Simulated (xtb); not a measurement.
Geometry relaxation of SnBr₄ (part 1 of 3)

- system: SnBr₄, SMILES [Br][Sn]([Br])([Br])[Br]
- method: GFN2-xTB (xtb 6.7.1 later snapshot)

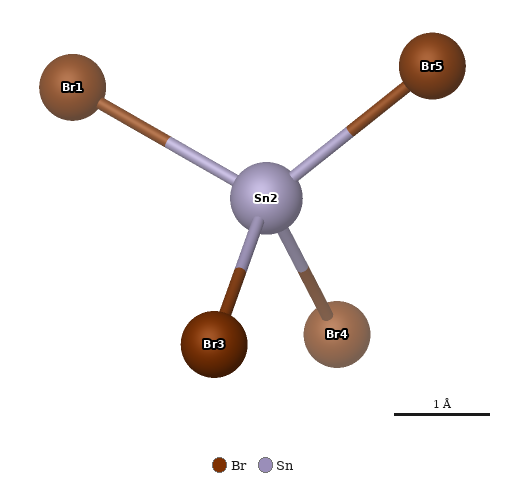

**Figure 1.** The structure as given in the input (ball-and-stick view, seen at a tilt; atoms are numbered from 1 in the order of the input). Sticks mark near contacts. Bond lengths as drawn: Br–Sn 2.32 to 2.53 Å.

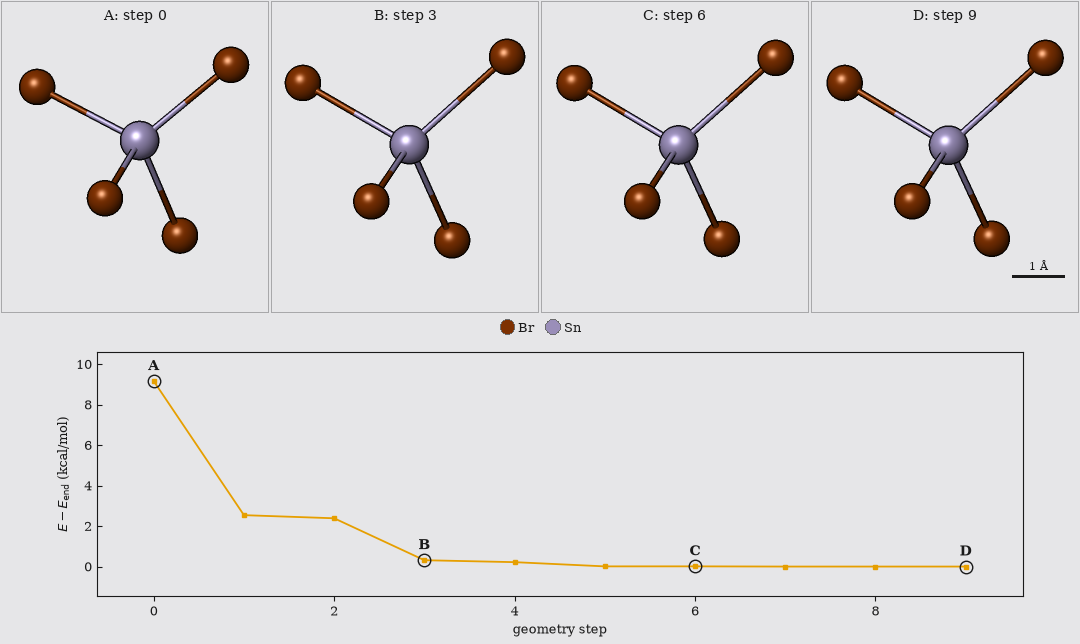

**Figure 2.** Frames of the relaxation (ball-and-stick view, seen at a tilt) above the curves, on which the letters mark them (steps are counted from 0).

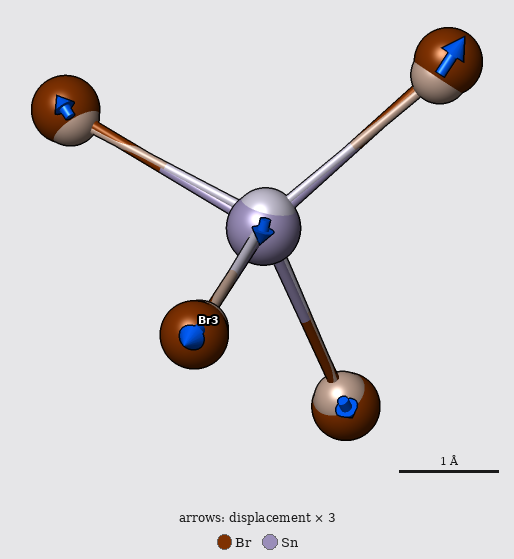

**Figure 3.** Start (faint) and end (solid) with the displacements as blue arrows, magnified 3 times (ball-and-stick view, seen at a tilt). The two geometries are laid on each other by the best rigid fit. After 9 geometry steps the energy has fallen by 9.16 kcal/mol. The largest moves after the best rigid fit, 0.16 Å, are those of Br3 and Br5. Largest moves by element: Br 0.16 Å, Sn 0.10 Å. Among the contacts that change: Sn2–Br5 2.321 → 2.552 Å, Sn2–Br3 2.411 → 2.552 Å, Br1–Sn2 2.455 → 2.552 Å, Sn2–Br4 2.527 → 2.552 Å. Among the angles that change: Br1–Sn2–Br5 114.7° → 109.5°, Br3–Sn2–Br4 105.7° → 109.5°, Br1–Sn2–Br4 107.0° → 109.5°. (Atoms are counted from 1 in the order of the input.)

These pictures come from the run below.

**Input (geom.xyz)**
```
5

Br    -1.10068000     0.00743000     2.20006000
Sn     0.02142000     0.09380000     0.01842000
Br     2.00076000    -1.27983000     0.09787000
Br    -1.51763000    -1.01788000    -1.64920000
Br     0.53053000     2.23199000    -0.72593000
```

**File xtb.inp**
```
$opt
   engine=rf
$end
```

Run as:
```bash
xtb geom.xyz -I xtb.inp --chrg 0 --gfn 2 -o normal | tee xtb.out
```

**Output**
```
* xtb version 6.7.1
   ID    Z sym.   atoms
    1   35 Br     1, 3-5
    2   50 Sn     2

           -------------------------------------------------
          |                Calculation Setup                |
           -------------------------------------------------

          program call               : xtb geom.xyz -I xtb.inp --chrg 0 --gfn 2 -o normal
          coordinate file            : geom.xyz
          omp threads                :                     1

           -------------------------------------------------
          |                 G F N 2 - x T B                 |
           -------------------------------------------------

      * Hamiltonian:
        H0-scaling (s, p, d)           1.850000    2.230000    2.230000
        zeta-weighting                 0.500000
      * Dispersion:
        s8                             2.700000
        a1                             0.520000
        a2                             5.000000
        s9                             5.000000
      * Repulsion:
        kExp                           1.500000    1.000000
        rExp                           1.000000
      * Coulomb:
        alpha                          2.000000
        third order                    shell-resolved
        anisotropic                    true
        a3                             3.000000
        a5                             4.000000
        cn-shift                       1.200000
        cn-exp                         4.000000
        max-rad                        5.000000

          ...................................................
          :                      SETUP                      :
          :.................................................:
          :  # basis functions                  50          :
          :  # atomic orbitals                  45          :
          :  # shells                           15          :
          :  # electrons                        32          :
          :  max. iterations                   250          :
          :  Hamiltonian                  GFN2-xTB          :
          :  restarted?                      false          :
          :  GBSA solvation                  false          :
          :  PC potential                    false          :
          :  electronic temp.          300.0000000     K    :
          :  accuracy                    1.0000000          :
          :  -> integral cutoff          0.2500000E+02      :
          :  -> integral neglect         0.1000000E-07      :
          :  -> SCF convergence          0.1000000E-05 Eh   :
          :  -> wf. convergence          0.1000000E-03 e    :
          :  Broyden damping             0.4000000          :
          :  net charge                          0          :
          :  unpaired electrons                  0          :
          ...................................................

 iter      E             dE          RMSdq      gap      omega  full diag
   1    -16.2971053 -0.162971E+02  0.186E+01    2.45       0.0  T
   2    -12.1062020  0.419090E+01  0.200E+01    5.76       1.0  T
   3    -18.2990864 -0.619288E+01  0.835E+00    2.06       1.0  T
   4    -18.5185125 -0.219426E+00  0.451E+00    2.07       1.0  T
   5    -18.6204710 -0.101958E+00  0.190E+00    1.97       1.0  T
   6    -18.6273651 -0.689410E-02  0.939E-01    1.97       1.0  T
   7    -18.6327454 -0.538031E-02  0.584E-01    1.93       1.0  T
   8    -18.6333102 -0.564800E-03  0.435E-01    1.93       1.0  T
   9    -18.6343998 -0.108959E-02  0.152E-01    1.94       1.0  T
  10    -18.6334408  0.958930E-03  0.419E-01    1.95       1.0  T
  11    -18.6344222 -0.981333E-03  0.297E-02    1.94       1.5  T
  12    -18.6344133  0.884347E-05  0.391E-02    1.94       1.1  T
  13    -18.6344212 -0.785393E-05  0.144E-02    1.94       3.1  T
  14    -18.6344225 -0.128603E-05  0.715E-03    1.94       6.3  T
  15    -18.6344227 -0.213966E-06  0.208E-03    1.94      21.5  T
  16    -18.6344227 -0.319282E-07  0.663E-04    1.94      67.4  T
  17    -18.6344227 -0.928154E-09  0.197E-04    1.94     226.5  T

   *** convergence criteria satisfied after 17 iterations ***

         #    Occupation            Energy/Eh            Energy/eV
      -------------------------------------------------------------
         1        2.0000           -0.9245572             -25.1585
       ...           ...                  ...                  ...
        10        2.0000           -0.4838698             -13.1668
        11        2.0000           -0.4740134             -12.8986
        12        2.0000           -0.4727256             -12.8635
        13        2.0000           -0.4701819             -12.7943
        14        2.0000           -0.4669373             -12.7060
        15        2.0000           -0.4585765             -12.4785
        16        2.0000           -0.4579720             -12.4621 (HOMO)
        17                         -0.3867727             -10.5246 (LUMO)
        18                         -0.1693776              -4.6090
        19                         -0.1563376              -4.2542
        20                         -0.1414033              -3.8478
        21                         -0.0572381              -1.5575
       ...                                ...                  ...
        45                          1.5376846              41.8425
      -------------------------------------------------------------
                  HL-Gap            0.0711993 Eh            1.9374 eV
             Fermi-level           -0.4223723 Eh          -11.4933 eV

 SCC (total)                   0 d,  0 h,  0 min,  0.011 sec
 SCC setup                      ...        0 min,  0.000 sec (  0.615%)
 Dispersion                     ...        0 min,  0.000 sec (  0.167%)
 classical contributions        ...        0 min,  0.000 sec (  0.049%)
 integral evaluation            ...        0 min,  0.001 sec ( 12.599%)
 iterations                     ...        0 min,  0.007 sec ( 65.198%)
 molecular gradient             ...        0 min,  0.002 sec ( 20.604%)
 printout                       ...        0 min,  0.000 sec (  0.662%)

         :::::::::::::::::::::::::::::::::::::::::::::::::::::
         ::                     SUMMARY                     ::
         :::::::::::::::::::::::::::::::::::::::::::::::::::::
         :: total energy             -18.616934724941 Eh    ::
         :: gradient norm              0.077006003420 Eh/a0 ::
         :: HOMO-LUMO gap              1.937430610170 eV    ::
         ::.................................................::
         :: SCC energy               -18.634416148777 Eh    ::
         :: -> isotropic ES           -0.013804662813 Eh    ::
         :: -> anisotropic ES          0.007698716270 Eh    ::
         :: -> anisotropic XC         -0.003249801009 Eh    ::
         :: -> dispersion             -0.008334352182 Eh    ::
         :: repulsion energy           0.017481423836 Eh    ::
         :: add. restraining           0.000000000000 Eh    ::
         :: total charge               0.000000000000 e     ::
         :::::::::::::::::::::::::::::::::::::::::::::::::::::

      -----------------------------------------------------------
     |                   =====================                   |
     |                        A N C O P T                        |
     |                   =====================                   |
     |               Approximate Normal Coordinate               |
     |                Rational Function Optimizer                |
      -----------------------------------------------------------

          ...................................................
          :                      SETUP                      :
          :.................................................:
          :   optimization level            normal          :
          :   max. optcycles                   200          :
          :   ANC micro-cycles                  20          :
          :   degrees of freedom                 9          :
          :.................................................:
          :   RF solver                   davidson          :
          :   write xtbopt.log                true          :
          :   linear?                        false          :
          :   energy convergence         0.5000000E-05 Eh   :
          :   grad. convergence          0.1000000E-02 Eh/α :
          :   maximum RF displ.          1.0000000          :
          :   Hlow (freq-cutoff)         0.1000000E-01      :
          :   Hmax (freq-cutoff)         5.0000000          :
          :   S6 in model hess.         20.0000000          :
          ...................................................

generating ANC from exact Hessian ...
Using Lindh-Hessian (1995)
 Shifting diagonal of input Hessian by    9.3422228142478504E-003
 Lowest  eigenvalues of input Hessian
    0.000000    0.000000    0.000000    0.000000    0.000000    0.000000
    0.010000    0.010055    0.010788    0.010829    0.010924    0.039225
    0.060648    0.078657    0.113395
 Highest eigenvalues
    0.010829    0.010924    0.039225    0.060648    0.078657    0.113395

........................................................................
.............................. CYCLE    1 ..............................
........................................................................

 iter      E             dE          RMSdq      gap      omega  full diag
   1    -18.6344227 -0.186344E+02  0.291E-04    1.94       0.0  T
   2    -18.6344227  0.250894E-08  0.448E-04    1.94      99.9  T
   3    -18.6344227 -0.303530E-08  0.145E-04    1.94     308.0  T
     SCC iter.                  ...        0 min,  0.001 sec
     gradient                   ...        0 min,  0.002 sec
 * total energy  :   -18.6169347 Eh     change        0.8300205E-10 Eh
   gradient norm :     0.0770059 Eh/α   predicted     0.0000000E+00 (-100.00%)
   displ. norm   :     0.6143726 α      lambda       -0.4577847E-01
   maximum displ.:     0.3730420 α      in ANC's #9, #7, #6, ...

........................................................................
.............................. CYCLE    2 ..............................
........................................................................
```

Run time: the xtb run behind this (5 atoms in its input) took 0.12 s of wall time on one thread of Arm Neoverse V1. The host was shared with other jobs, which can slow a run.
